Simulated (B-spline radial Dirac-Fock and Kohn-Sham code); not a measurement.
Neutral Ac. The calculation used Dirac partial waves in the static Dirac–Fock field with Furness–McCarthy exchange, no polarisation or absorption (a B-spline radial atomic code).

Predict the main features of the following plot. Differential cross section for elastic electron scattering against angle at 2.00 keV, computed at the marked angles.

At 2.00 keV the cross section is 655 bohr²/sr at 0°, 0.030 at 90° and 0.76 at 180°, with minima near 90° and 140°; the integral is 11.7 bohr².

The computed plot:

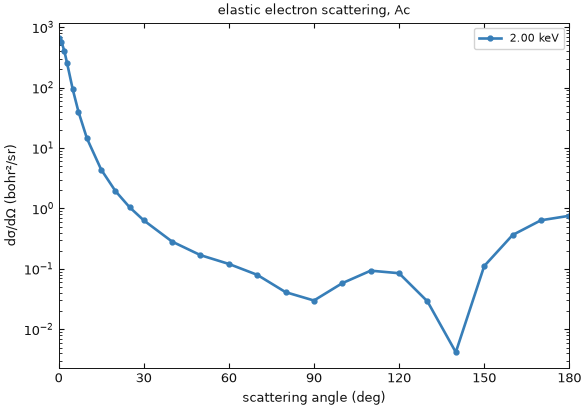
